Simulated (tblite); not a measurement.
# C5H15PSi2: the cost of one run

Computed with tblite 0.8.0 and PySCF 2.14.0, with density-fitted response routines of our own, on a single molecule in the gas phase. Atoms are numbered from 0 throughout.

## 1. The molecule as given

23 atoms, charge 0, multiplicity 1; geometry from: force field or distance geometry start.

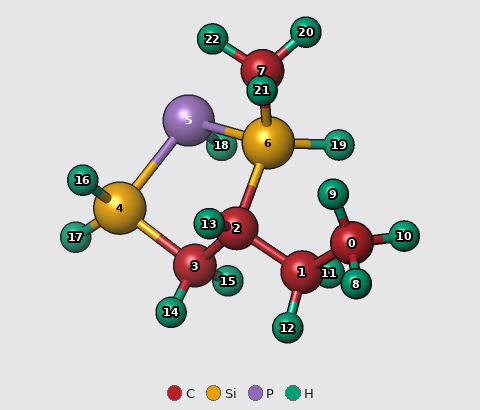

The starting geometry (carbon red, silicon amber, phosphorus purple, hydrogen teal), atoms numbered.

## 2. Optimising the geometry with GFN2-xTB

The job: settings as JSON, then the geometry in Å.

```
{"job": {"kind": "relax", "xc": "GFN2-xTB", "basis": "xTB"}, "charge": 0, "multiplicity": 1}
C      2.394300     0.952800     0.249300
C      1.740300    -0.291200    -0.284800
C      0.354500    -0.520400     0.270500
C     -0.116200    -1.785900    -0.372300
Si    -1.929700    -2.017400     0.014000
P     -2.564300    -0.117100    -0.991000
Si    -0.667400     0.903400    -0.374900
C     -1.096000     2.112600     0.963800
H      3.315800     0.622700     0.808800
H      1.774100     1.513600     0.973100
H      2.693700     1.580200    -0.625700
H      1.624700    -0.191500    -1.386800
H      2.374400    -1.193700    -0.115700
H      0.398300    -0.576600     1.360000
H      0.416300    -2.619900     0.134800
H      0.096000    -1.779200    -1.429500
H     -2.203500    -1.823000     1.427100
H     -2.525900    -3.194400    -0.581900
H     -2.407800    -0.335100    -2.426400
H     -0.050000     1.621600    -1.461400
H     -1.116400     3.166800     0.619400
H     -0.400600     2.068700     1.814500
H     -2.109500     1.929800     1.425200
```

Run with:

```sh
OMP_NUM_THREADS=1 python probes_run.py task.json out
```

One launch serves the whole session: the jobs run in the order shown.

Q: Estimate the wall time and peak memory of this first job on 1 thread of Arm Neoverse N1, shared host.

About 3.2 s, with a peak of 0.18 GiB.
